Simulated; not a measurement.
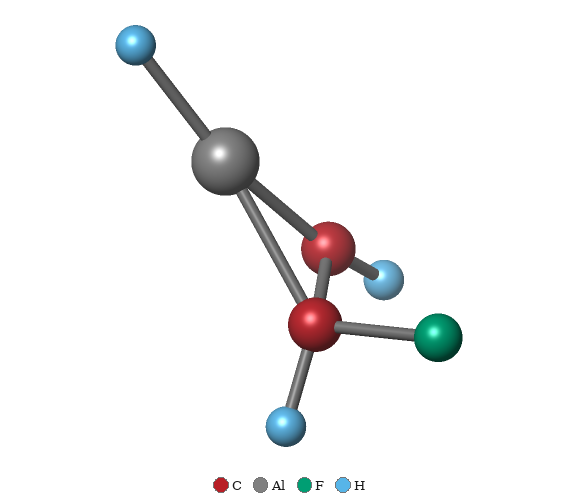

State: charge −1, singlet. The geometry was computed by an optimisation with PBE0-D4/def2-TZVPD. No frequency run is at hand to confirm it as a minimum. Level of theory: RKS PBE0-D4/def2-TZVPD.

What is the dispersion correction?

Answer. −11.2 kJ/mol.

The PBE0-D4/def2-TZVPD run behind this (7 atoms in its input) needed 29 s of wall time on 2 threads of Arm Neoverse V2. The host was shared with other jobs. The program was a development build.
